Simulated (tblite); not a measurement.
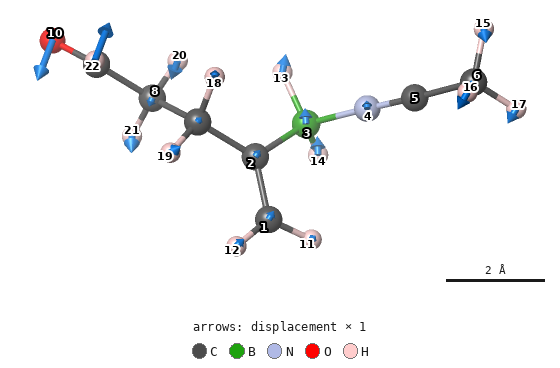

A relaxation of C7H12BNO. The starting structure is drawn; blue arrows show the displacements, at their true length. The two geometries are superimposed by the best rigid fit.

The picture is a ball-and-stick view, seen at a tilt.

Level of theory: tblite 0.8.0, GFN2-xTB geometry optimisation, gas phase. 

Question: What did the optimiser do to the structure, and how much energy did it gain?

Answer: After 140 geometry steps the energy has fallen by 13.8 kcal/mol. An H atom moves most after the best rigid fit: 1.07 Å. Largest moves by element: H 1.07 Å, O 1.03 Å, B 0.34 Å, C 0.25 Å, N 0.18 Å. Among the contacts that change: B–C 1.577 → 1.627 Å, C–H 1.138 → 1.090 Å, C–O 1.244 → 1.200 Å, C–C 1.494 → 1.535 Å. Bond angles that change, for instance: C–B–H 104.2° → 114.0°, H–C–H 124.3° → 115.5°, C–C–B 114.7° → 122.6°. Among other motions, groups turn about C–C by about 50°. The run took 1.9 s on 1 thread of Arm Neoverse N1, with other jobs on the host.
